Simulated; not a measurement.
Molecular dynamics of AlNH6O2 (part 1 of 5)

System: AlNH6O2.
Method: RKS B3LYP/6-31G*.

It belongs to a series of runs on one base structure; here: dynamics from the highest image of the converged band. Figures and captions count atoms from 1; the log counts them from 0 in places.

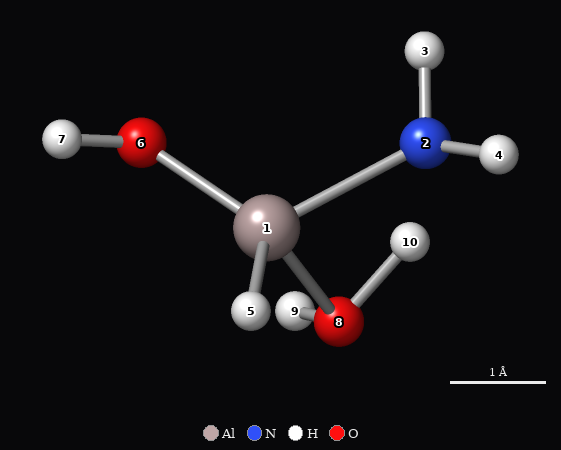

The input geometry (ball-and-stick view, seen at a tilt; atoms are numbered from 1 in the order of the input). Sticks mark near contacts. Bond lengths as drawn: Al–H 1.59 Å, Al–N 1.92 Å, Al–O 1.73 to 1.94 Å, H–N 1.02 Å and H–O 0.96 to 1.14 Å.

## Input file
```yaml
crystal:
  periodic: [false, false, false]
  atoms:
    - { symbol: Al, position_ang: [-0.109485, 0.163006, 0.222299] }
    - { symbol: "N", position_ang: [-0.013834, 0.14141, 2.135526] }
    - { symbol: H, position_ang: [-0.761373, -0.311848, 2.655459] }
    - { symbol: H, position_ang: [0.865354, -0.044163, 2.611266] }
    - { symbol: H, position_ang: [1.206115, -0.18013, -0.596437] }
    - { symbol: O, position_ang: [-1.685365, -0.290517, -0.337798] }
    - { symbol: H, position_ang: [-1.759806, -0.842378, -1.124871] }
    - { symbol: O, position_ang: [-0.253341, 2.039874, 0.676623] }
    - { symbol: H, position_ang: [-1.121282, 2.438775, 0.499037] }
    - { symbol: H, position_ang: [-0.234883, 1.51577, 1.687298] }
basis:
  gaussian: { orbitals: "6-31G*" }
hamiltonian:
  xc: b3lyp
md:
  timestep: 0.5
  n_steps: 200
  ensemble: nve
  temperature: 300.0
  initial_velocities: maxwell_boltzmann
  seed: 10757
```

Hardware: 1 thread of Arm Neoverse V1, 24 GiB of memory available, shared host.

Launch command:
```bash
dft run input.yaml --threads 1 --pin off --max-ram 2048MiB --backend cpu --events-out ev --progress --plain --runs-dir out
```

## Log
```
Engine: dft, aarch64-unknown-linux-gnu
Functional definition: B3LYP
  parameter a0 = 0.2
  parameter ax = 0.72
  parameter ac = 0.81
  exchange = (1 - a0 - ax)*slater_x + ax*b88_x + a0*exact_x
  correlation = (1 - ac)*vwn_rpa_c + ac*lyp_c
807 factors; integrals over basis functions are off by at most 6.2e-4 eV
mean field evaluation 1: about -12268.7336 eV, gradient 8.5e1 eV
mean field evaluation 2: about -12247.1456 eV, gradient 1.3e2 eV
mean field evaluation 4: about -12281.2574 eV, gradient 7.6e0 eV
mean field evaluation 8: about -12281.3681 eV, gradient 3.0e-2 eV
mean field -12281.36807933 eV, -451.3319523050 hartree, gradient 6.2e-5 eV, S^2 0.000000; 0 other end points of the search recorded, 0 dependent functions left out
the calculation of the forces begins
reference -12281.36833325 eV, -451.3319616364 hartree; 21, 21 occupied and 55, 55 virtual orbitals, 807 factors
md step     0: t =     0.00 fs  T =   300.0 K  F+E_penalty+E_count = -12281.36807933 eV  E_kin = 0.310224 eV  conserved = -12281.05785533 eV  (24 SCF iters)
these checks for a lower state are left out or cut short: starts, cluster_reference, orbital_swaps, neighbouring_geometries, increment
807 factors; integrals over basis functions are off by at most 6.1e-4 eV
mean field evaluation 16: about -12281.3476 eV, gradient 5.0e-3 eV
mean field -12281.35697377 eV, -451.3315441834 hartree, gradient 8.3e-5 eV, S^2 0.000000; 0 other end points of the search recorded, 0 dependent functions left out
the calculation of the forces begins
reference -12281.35722772 eV, -451.3315535158 hartree; 21, 21 occupied and 55, 55 virtual orbitals, 807 factors
md step     1: t =     0.50 fs  T =   289.4 K  F+E_penalty+E_count = -12281.35697377 eV  E_kin = 0.299284 eV  conserved = -12281.05769016 eV  (24 SCF iters)
[... from here on the SCF iterations and repeated set-up lines of each step are left out, up to the last step ...]
md step     2: t =     1.00 fs  T =   261.3 K  F+E_penalty+E_count = -12281.32705593 eV  E_kin = 0.270185 eV  conserved = -12281.05687088 eV  (24 SCF iters)
md step     3: t =     1.50 fs  T =   228.1 K  F+E_penalty+E_count = -12281.29158054 eV  E_kin = 0.235828 eV  conserved = -12281.05575282 eV  (25 SCF iters)
md step     4: t =     2.00 fs  T =   205.9 K  F+E_penalty+E_count = -12281.26790104 eV  E_kin = 0.212874 eV  conserved = -12281.05502685 eV  (24 SCF iters)
md step     5: t =     2.50 fs  T =   204.9 K  F+E_penalty+E_count = -12281.26710722 eV  E_kin = 0.211906 eV  conserved = -12281.05520099 eV  (24 SCF iters)
md step     6: t =     3.00 fs  T =   222.9 K  F+E_penalty+E_count = -12281.28661508 eV  E_kin = 0.230496 eV  conserved = -12281.05611942 eV  (24 SCF iters)
md step     7: t =     3.50 fs  T =   246.8 K  F+E_penalty+E_count = -12281.31239076 eV  E_kin = 0.255262 eV  conserved = -12281.05712915 eV  (25 SCF iters)
md step     8: t =     4.00 fs  T =   261.9 K  F+E_penalty+E_count = -12281.32853768 eV  E_kin = 0.270871 eV  conserved = -12281.05766625 eV  (24 SCF iters)
md step     9: t =     4.50 fs  T =   259.5 K  F+E_penalty+E_count = -12281.32596566 eV  E_kin = 0.268382 eV  conserved = -12281.05758342 eV  (25 SCF iters)
md step    10: t =     5.00 fs  T =   239.9 K  F+E_penalty+E_count = -12281.30510790 eV  E_kin = 0.248056 eV  conserved = -12281.05705153 eV  (24 SCF iters)
md step    11: t =     5.50 fs  T =   210.2 K  F+E_penalty+E_count = -12281.27365601 eV  E_kin = 0.217313 eV  conserved = -12281.05634304 eV  (25 SCF iters)
md step    12: t =     6.00 fs  T =   180.5 K  F+E_penalty+E_count = -12281.24240174 eV  E_kin = 0.186695 eV  conserved = -12281.05570705 eV  (24 SCF iters)
md step    13: t =     6.50 fs  T =   160.4 K  F+E_penalty+E_count = -12281.22122881 eV  E_kin = 0.165900 eV  conserved = -12281.05532839 eV  (24 SCF iters)
md step    14: t =     7.00 fs  T =   155.5 K  F+E_penalty+E_count = -12281.21607127 eV  E_kin = 0.160763 eV  conserved = -12281.05530853 eV  (24 SCF iters)
md step    15: t =     7.50 fs  T =   165.9 K  F+E_penalty+E_count = -12281.22724144 eV  E_kin = 0.171593 eV  conserved = -12281.05564814 eV  (25 SCF iters)
md step    16: t =     8.00 fs  T =   186.8 K  F+E_penalty+E_count = -12281.24940798 eV  E_kin = 0.193159 eV  conserved = -12281.05624924 eV  (24 SCF iters)
md step    17: t =     8.50 fs  T =   209.1 K  F+E_penalty+E_count = -12281.27318983 eV  E_kin = 0.216251 eV  conserved = -12281.05693854 eV  (24 SCF iters)
md step    18: t =     9.00 fs  T =   222.9 K  F+E_penalty+E_count = -12281.28799845 eV  E_kin = 0.230506 eV  conserved = -12281.05749222 eV  (24 SCF iters)
md step    19: t =     9.50 fs  T =   220.5 K  F+E_penalty+E_count = -12281.28567816 eV  E_kin = 0.228016 eV  conserved = -12281.05766261 eV  (24 SCF iters)
md step    20: t =    10.00 fs  T =   200.3 K  F+E_penalty+E_count = -12281.26436258 eV  E_kin = 0.207102 eV  conserved = -12281.05726105 eV  (24 SCF iters)
md step    21: t =    10.50 fs  T =   169.0 K  F+E_penalty+E_count = -12281.23110849 eV  E_kin = 0.174768 eV  conserved = -12281.05634053 eV  (24 SCF iters)
md step    22: t =    11.00 fs  T =   140.5 K  F+E_penalty+E_count = -12281.20061164 eV  E_kin = 0.145262 eV  conserved = -12281.05534978 eV  (25 SCF iters)
md step    23: t =    11.50 fs  T =   128.8 K  F+E_penalty+E_count = -12281.18813337 eV  E_kin = 0.133185 eV  conserved = -12281.05494881 eV  (26 SCF iters)
md step    24: t =    12.00 fs  T =   139.5 K  F+E_penalty+E_count = -12281.19973169 eV  E_kin = 0.144277 eV  conserved = -12281.05545513 eV  (25 SCF iters)
md step    25: t =    12.50 fs  T =   165.6 K  F+E_penalty+E_count = -12281.22771174 eV  E_kin = 0.171205 eV  conserved = -12281.05650713 eV  (25 SCF iters)
md step    26: t =    13.00 fs  T =   192.0 K  F+E_penalty+E_count = -12281.25590389 eV  E_kin = 0.198501 eV  conserved = -12281.05740241 eV  (25 SCF iters)
md step    27: t =    13.50 fs  T =   205.4 K  F+E_penalty+E_count = -12281.27007048 eV  E_kin = 0.212389 eV  conserved = -12281.05768143 eV  (25 SCF iters)
md step    28: t =    14.00 fs  T =   200.9 K  F+E_penalty+E_count = -12281.26509618 eV  E_kin = 0.207757 eV  conserved = -12281.05733897 eV  (25 SCF iters)
md step    29: t =    14.50 fs  T =   182.6 K  F+E_penalty+E_count = -12281.24551567 eV  E_kin = 0.188862 eV  conserved = -12281.05665362 eV  (25 SCF iters)
md step    30: t =    15.00 fs  T =   160.1 K  F+E_penalty+E_count = -12281.22149947 eV  E_kin = 0.165545 eV  conserved = -12281.05595419 eV  (25 SCF iters)
md step    31: t =    15.50 fs  T =   143.4 K  F+E_penalty+E_count = -12281.20376859 eV  E_kin = 0.148285 eV  conserved = -12281.05548353 eV  (25 SCF iters)
md step    32: t =    16.00 fs  T =   139.6 K  F+E_penalty+E_count = -12281.19968030 eV  E_kin = 0.144327 eV  conserved = -12281.05535328 eV  (22 SCF iters)
md step    33: t =    16.50 fs  T =   150.6 K  F+E_penalty+E_count = -12281.21133019 eV  E_kin = 0.155776 eV  conserved = -12281.05555385 eV  (23 SCF iters)
md step    34: t =    17.00 fs  T =   173.7 K  F+E_penalty+E_count = -12281.23559706 eV  E_kin = 0.179601 eV  conserved = -12281.05599579 eV  (25 SCF iters)
md step    35: t =    17.50 fs  T =   202.1 K  F+E_penalty+E_count = -12281.26552852 eV  E_kin = 0.208973 eV  conserved = -12281.05655534 eV  (25 SCF iters)
md step    36: t =    18.00 fs  T =   227.5 K  F+E_penalty+E_count = -12281.29237332 eV  E_kin = 0.235279 eV  conserved = -12281.05709454 eV  (24 SCF iters)
md step    37: t =    18.50 fs  T =   242.2 K  F+E_penalty+E_count = -12281.30791398 eV  E_kin = 0.250465 eV  conserved = -12281.05744938 eV  (24 SCF iters)
md step    38: t =    19.00 fs  T =   241.5 K  F+E_penalty+E_count = -12281.30715604 eV  E_kin = 0.249724 eV  conserved = -12281.05743204 eV  (27 SCF iters)
md step    39: t =    19.50 fs  T =   226.5 K  F+E_penalty+E_count = -12281.29116909 eV  E_kin = 0.234248 eV  conserved = -12281.05692140 eV  (25 SCF iters)
md step    40: t =    20.00 fs  T =   205.5 K  F+E_penalty+E_count = -12281.26859261 eV  E_kin = 0.212540 eV  conserved = -12281.05605253 eV  (29 SCF iters)
md step    41: t =    20.50 fs  T =   191.3 K  F+E_penalty+E_count = -12281.25313987 eV  E_kin = 0.197832 eV  conserved = -12281.05530827 eV  (29 SCF iters)
md step    42: t =    21.00 fs  T =   194.3 K  F+E_penalty+E_count = -12281.25617721 eV  E_kin = 0.200942 eV  conserved = -12281.05523542 eV  (28 SCF iters)
md step    43: t =    21.50 fs  T =   215.5 K  F+E_penalty+E_count = -12281.27875298 eV  E_kin = 0.222826 eV  conserved = -12281.05592708 eV  (28 SCF iters)
md step    44: t =    22.00 fs  T =   245.1 K  F+E_penalty+E_count = -12281.31032354 eV  E_kin = 0.253430 eV  conserved = -12281.05689308 eV  (27 SCF iters)
md step    45: t =    22.50 fs  T =   269.2 K  F+E_penalty+E_count = -12281.33590373 eV  E_kin = 0.278385 eV  conserved = -12281.05751827 eV  (27 SCF iters)
md step    46: t =    23.00 fs  T =   278.2 K  F+E_penalty+E_count = -12281.34526371 eV  E_kin = 0.287726 eV  conserved = -12281.05753777 eV  (28 SCF iters)
md step    47: t =    23.50 fs  T =   270.9 K  F+E_penalty+E_count = -12281.33725779 eV  E_kin = 0.280172 eV  conserved = -12281.05708552 eV  (27 SCF iters)
md step    48: t =    24.00 fs  T =   253.1 K  F+E_penalty+E_count = -12281.31819063 eV  E_kin = 0.261727 eV  conserved = -12281.05646328 eV  (28 SCF iters)
md step    49: t =    24.50 fs  T =   233.5 K  F+E_penalty+E_count = -12281.29736488 eV  E_kin = 0.241431 eV  conserved = -12281.05593340 eV  (27 SCF iters)
md step    50: t =    25.00 fs  T =   219.8 K  F+E_penalty+E_count = -12281.28296262 eV  E_kin = 0.227324 eV  conserved = -12281.05563910 eV  (29 SCF iters)
md step    51: t =    25.50 fs  T =   216.7 K  F+E_penalty+E_count = -12281.27965575 eV  E_kin = 0.224045 eV  conserved = -12281.05561066 eV  (29 SCF iters)
md step    52: t =    26.00 fs  T =   224.5 K  F+E_penalty+E_count = -12281.28797789 eV  E_kin = 0.232171 eV  conserved = -12281.05580677 eV  (29 SCF iters)
md step    53: t =    26.50 fs  T =   240.5 K  F+E_penalty+E_count = -12281.30488428 eV  E_kin = 0.248726 eV  conserved = -12281.05615868 eV  (29 SCF iters)
md step    54: t =    27.00 fs  T =   259.4 K  F+E_penalty+E_count = -12281.32483974 eV  E_kin = 0.268245 eV  conserved = -12281.05659481 eV  (29 SCF iters)
md step    55: t =    27.50 fs  T =   274.7 K  F+E_penalty+E_count = -12281.34105502 eV  E_kin = 0.284025 eV  conserved = -12281.05703035 eV  (29 SCF iters)
md step    56: t =    28.00 fs  T =   280.1 K  F+E_penalty+E_count = -12281.34698595 eV  E_kin = 0.289653 eV  conserved = -12281.05733297 eV  (29 SCF iters)
md step    57: t =    28.50 fs  T =   271.9 K  F+E_penalty+E_count = -12281.33850515 eV  E_kin = 0.281185 eV  conserved = -12281.05731968 eV  (25 SCF iters)
md step    58: t =    29.00 fs  T =   251.2 K  F+E_penalty+E_count = -12281.31663306 eV  E_kin = 0.259774 eV  conserved = -12281.05685870 eV  (29 SCF iters)
md step    59: t =    29.50 fs  T =   225.4 K  F+E_penalty+E_count = -12281.28919132 eV  E_kin = 0.233120 eV  conserved = -12281.05607128 eV  (29 SCF iters)
md step    60: t =    30.00 fs  T =   206.1 K  F+E_penalty+E_count = -12281.26855439 eV  E_kin = 0.213139 eV  conserved = -12281.05541543 eV  (29 SCF iters)
md step    61: t =    30.50 fs  T =   202.4 K  F+E_penalty+E_count = -12281.26466809 eV  E_kin = 0.209277 eV  conserved = -12281.05539127 eV  (29 SCF iters)
md step    62: t =    31.00 fs  T =   214.4 K  F+E_penalty+E_count = -12281.27780086 eV  E_kin = 0.221748 eV  conserved = -12281.05605269 eV  (28 SCF iters)
md step    63: t =    31.50 fs  T =   233.0 K  F+E_penalty+E_count = -12281.29782882 eV  E_kin = 0.240902 eV  conserved = -12281.05692723 eV  (27 SCF iters)
md step    64: t =    32.00 fs  T =   245.3 K  F+E_penalty+E_count = -12281.31113532 eV  E_kin = 0.253674 eV  conserved = -12281.05746181 eV  (27 SCF iters)
md step    65: t =    32.50 fs  T =   243.2 K  F+E_penalty+E_count = -12281.30891232 eV  E_kin = 0.251474 eV  conserved = -12281.05743796 eV  (27 SCF iters)
md step    66: t =    33.00 fs  T =   226.1 K  F+E_penalty+E_count = -12281.29078268 eV  E_kin = 0.233792 eV  conserved = -12281.05699062 eV  (27 SCF iters)
md step    67: t =    33.50 fs  T =   199.9 K  F+E_penalty+E_count = -12281.26309208 eV  E_kin = 0.206693 eV  conserved = -12281.05639881 eV  (28 SCF iters)
md step    68: t =    34.00 fs  T =   173.0 K  F+E_penalty+E_count = -12281.23475345 eV  E_kin = 0.178847 eV  conserved = -12281.05590608 eV  (29 SCF iters)
md step    69: t =    34.50 fs  T =   152.6 K  F+E_penalty+E_count = -12281.21341777 eV  E_kin = 0.157775 eV  conserved = -12281.05564320 eV  (29 SCF iters)
md step    70: t =    35.00 fs  T =   142.8 K  F+E_penalty+E_count = -12281.20329178 eV  E_kin = 0.147662 eV  conserved = -12281.05562933 eV  (29 SCF iters)
md step    71: t =    35.50 fs  T =   144.0 K  F+E_penalty+E_count = -12281.20468772 eV  E_kin = 0.148870 eV  conserved = -12281.05581754 eV  (29 SCF iters)
md step    72: t =    36.00 fs  T =   153.3 K  F+E_penalty+E_count = -12281.21466898 eV  E_kin = 0.158522 eV  conserved = -12281.05614697 eV  (29 SCF iters)
md step    73: t =    36.50 fs  T =   165.8 K  F+E_penalty+E_count = -12281.22803129 eV  E_kin = 0.171470 eV  conserved = -12281.05656152 eV  (29 SCF iters)
md step    74: t =    37.00 fs  T =   175.4 K  F+E_penalty+E_count = -12281.23833174 eV  E_kin = 0.181353 eV  conserved = -12281.05697923 eV  (29 SCF iters)
md step    75: t =    37.50 fs  T =   176.1 K  F+E_penalty+E_count = -12281.23935841 eV  E_kin = 0.182111 eV  conserved = -12281.05724723 eV  (26 SCF iters)
md step    76: t =    38.00 fs  T =   164.8 K  F+E_penalty+E_count = -12281.22758290 eV  E_kin = 0.170422 eV  conserved = -12281.05716099 eV  (29 SCF iters)
md step    77: t =    38.50 fs  T =   143.6 K  F+E_penalty+E_count = -12281.20513573 eV  E_kin = 0.148519 eV  conserved = -12281.05661712 eV  (29 SCF iters)
md step    78: t =    39.00 fs  T =   121.0 K  F+E_penalty+E_count = -12281.18098265 eV  E_kin = 0.125157 eV  conserved = -12281.05582603 eV  (29 SCF iters)
md step    79: t =    39.50 fs  T =   108.4 K  F+E_penalty+E_count = -12281.16740734 eV  E_kin = 0.112101 eV  conserved = -12281.05530643 eV  (29 SCF iters)
md step    80: t =    40.00 fs  T =   112.9 K  F+E_penalty+E_count = -12281.17226521 eV  E_kin = 0.116784 eV  conserved = -12281.05548080 eV  (23 SCF iters)
md step    81: t =    40.50 fs  T =   132.2 K  F+E_penalty+E_count = -12281.19290078 eV  E_kin = 0.136659 eV  conserved = -12281.05624210 eV  (29 SCF iters)
md step    82: t =    41.00 fs  T =   155.4 K  F+E_penalty+E_count = -12281.21772469 eV  E_kin = 0.160678 eV  conserved = -12281.05704694 eV  (29 SCF iters)
md step    83: t =    41.50 fs  T =   170.9 K  F+E_penalty+E_count = -12281.23415795 eV  E_kin = 0.176743 eV  conserved = -12281.05741446 eV  (29 SCF iters)
md step    84: t =    42.00 fs  T =   172.8 K  F+E_penalty+E_count = -12281.23593586 eV  E_kin = 0.178694 eV  conserved = -12281.05724190 eV  (29 SCF iters)
md step    85: t =    42.50 fs  T =   162.7 K  F+E_penalty+E_count = -12281.22500618 eV  E_kin = 0.168271 eV  conserved = -12281.05673541 eV  (29 SCF iters)
md step    86: t =    43.00 fs  T =   147.5 K  F+E_penalty+E_count = -12281.20868038 eV  E_kin = 0.152494 eV  conserved = -12281.05618637 eV  (29 SCF iters)
md step    87: t =    43.50 fs  T =   134.8 K  F+E_penalty+E_count = -12281.19524710 eV  E_kin = 0.139443 eV  conserved = -12281.05580372 eV  (30 SCF iters)
md step    88: t =    44.00 fs  T =   130.5 K  F+E_penalty+E_count = -12281.19065565 eV  E_kin = 0.134996 eV  conserved = -12281.05565987 eV  (29 SCF iters)
md step    89: t =    44.50 fs  T =   136.8 K  F+E_penalty+E_count = -12281.19722184 eV  E_kin = 0.141495 eV  conserved = -12281.05572686 eV  (29 SCF iters)
md step    90: t =    45.00 fs  T =   152.8 K  F+E_penalty+E_count = -12281.21390559 eV  E_kin = 0.157956 eV  conserved = -12281.05594979 eV  (29 SCF iters)
md step    91: t =    45.50 fs  T =   174.9 K  F+E_penalty+E_count = -12281.23712038 eV  E_kin = 0.180829 eV  conserved = -12281.05629138 eV  (30 SCF iters)
md step    92: t =    46.00 fs  T =   198.0 K  F+E_penalty+E_count = -12281.26141721 eV  E_kin = 0.204704 eV  conserved = -12281.05671362 eV  (29 SCF iters)
md step    93: t =    46.50 fs  T =   215.8 K  F+E_penalty+E_count = -12281.28027880 eV  E_kin = 0.223161 eV  conserved = -12281.05711771 eV  (29 SCF iters)
md step    94: t =    47.00 fs  T =   222.9 K  F+E_penalty+E_count = -12281.28783086 eV  E_kin = 0.230520 eV  conserved = -12281.05731072 eV  (24 SCF iters)
md step    95: t =    47.50 fs  T =   217.3 K  F+E_penalty+E_count = -12281.28181628 eV  E_kin = 0.224734 eV  conserved = -12281.05708259 eV  (28 SCF iters)
md step    96: t =    48.00 fs  T =   203.2 K  F+E_penalty+E_count = -12281.26653773 eV  E_kin = 0.210125 eV  conserved = -12281.05641301 eV  (29 SCF iters)
md step    97: t =    48.50 fs  T =   190.6 K  F+E_penalty+E_count = -12281.25274101 eV  E_kin = 0.197094 eV  conserved = -12281.05564682 eV  (29 SCF iters)
md step    98: t =    49.00 fs  T =   190.4 K  F+E_penalty+E_count = -12281.25218672 eV  E_kin = 0.196844 eV  conserved = -12281.05534245 eV  (29 SCF iters)
md step    99: t =    49.50 fs  T =   206.6 K  F+E_penalty+E_count = -12281.26942823 eV  E_kin = 0.213646 eV  conserved = -12281.05578221 eV  (29 SCF iters)
md step   100: t =    50.00 fs  T =   233.2 K  F+E_penalty+E_count = -12281.29778161 eV  E_kin = 0.241113 eV  conserved = -12281.05666842 eV  (29 SCF iters)
md step   101: t =    50.50 fs  T =   257.5 K  F+E_penalty+E_count = -12281.32367511 eV  E_kin = 0.266273 eV  conserved = -12281.05740169 eV  (29 SCF iters)
md step   102: t =    51.00 fs  T =   268.8 K  F+E_penalty+E_count = -12281.33551420 eV  E_kin = 0.277928 eV  conserved = -12281.05758643 eV  (28 SCF iters)
md step   103: t =    51.50 fs  T =   263.6 K  F+E_penalty+E_count = -12281.32982176 eV  E_kin = 0.272587 eV  conserved = -12281.05723462 eV  (29 SCF iters)
md step   104: t =    52.00 fs  T =   246.4 K  F+E_penalty+E_count = -12281.31139508 eV  E_kin = 0.254769 eV  conserved = -12281.05662591 eV  (29 SCF iters)
md step   105: t =    52.50 fs  T =   225.5 K  F+E_penalty+E_count = -12281.28926206 eV  E_kin = 0.233191 eV  conserved = -12281.05607066 eV  (29 SCF iters)
md step   106: t =    53.00 fs  T =   209.1 K  F+E_penalty+E_count = -12281.27193291 eV  E_kin = 0.216180 eV  conserved = -12281.05575301 eV  (29 SCF iters)
md step   107: t =    53.50 fs  T =   201.8 K  F+E_penalty+E_count = -12281.26441702 eV  E_kin = 0.208714 eV  conserved = -12281.05570266 eV  (29 SCF iters)
md step   108: t =    54.00 fs  T =   204.7 K  F+E_penalty+E_count = -12281.26755987 eV  E_kin = 0.211697 eV  conserved = -12281.05586315 eV  (28 SCF iters)
md step   109: t =    54.50 fs  T =   215.3 K  F+E_penalty+E_count = -12281.27878821 eV  E_kin = 0.222616 eV  conserved = -12281.05617199 eV  (29 SCF iters)
md step   110: t =    55.00 fs  T =   228.7 K  F+E_penalty+E_count = -12281.29311770 eV  E_kin = 0.236538 eV  conserved = -12281.05658018 eV  (29 SCF iters)
```

The B3LYP/6-31G* dynamics run behind this (10 atoms in its input) took 11 min (wall time) on one thread of Arm Neoverse V1. The machine was shared, so the time is rough. The program was a development build.
